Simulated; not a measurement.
# The crystal structure of ZrPbO₃

ZrPbO₃ (space group Imma, No. 74); a = 5.771 Å, b = 8.086 Å and c = 5.829 Å. The picture shows the structure after relaxing cell and atoms with LDA.

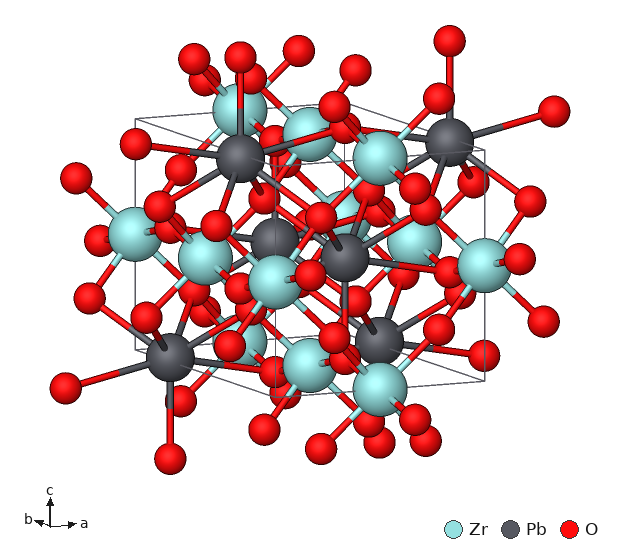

Thin lines mark the conventional cell. Atoms beyond the cell are drawn where they complete the neighbours of those inside.

Each Zr has six O neighbours, 2.07–2.09 Å away, at the corners of an octahedron. Each Pb has seven O neighbours, five at 2.55–2.57 Å and two at 2.94 Å. The ZrO₆ octahedra share corners with one another. The bonds link all atoms into one three-dimensional net.

The conventional cell holds 4 formula units in 272.0 Å³, which makes a density of 8.46 g/cm³. The structure was constructed for the calculation and doesn't come from an experiment.

Measured cost: 3 min on 4 threads of Arm Neoverse V1, shared host (cell relaxation, LDA, ZrPbO3, 10 atoms, k-mesh 8×8×8, cutoff 420 eV).
